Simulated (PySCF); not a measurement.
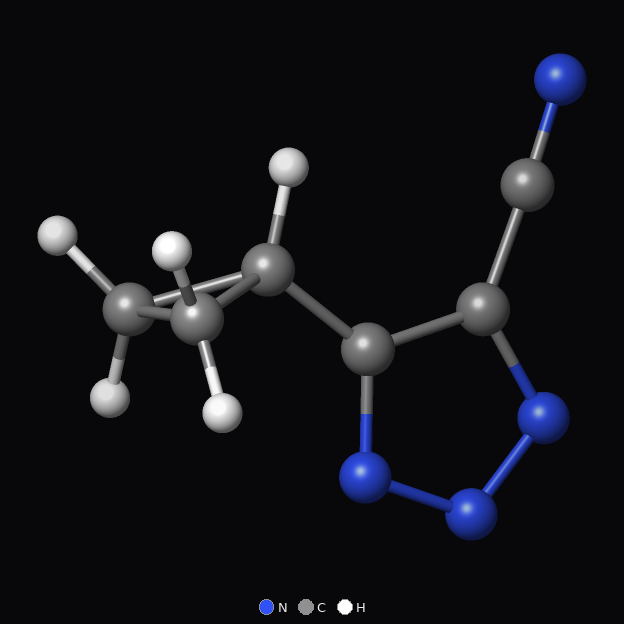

The species has charge −1 and is a spin singlet. Computed geometry: GFN2-xTB optimisation. No frequency run is at hand to confirm it as a minimum. Level of theory: CAM-B3LYP/def2-SVPD, gas phase (PySCF 2.14.0).

> What is the mean static polarisability?

98.5 bohr³.

> Give the HOMO energy (Kohn–Sham orbital) at this level.

−3.69 eV.

Time and hardware: the TDDFT CAM-B3LYP/def2-SVPD run behind this (15 atoms in its input) took 63 s (wall time) on one thread of Arm Neoverse V1, with a peak memory of 1.1 GiB. The host was shared with other jobs, which can slow a run.
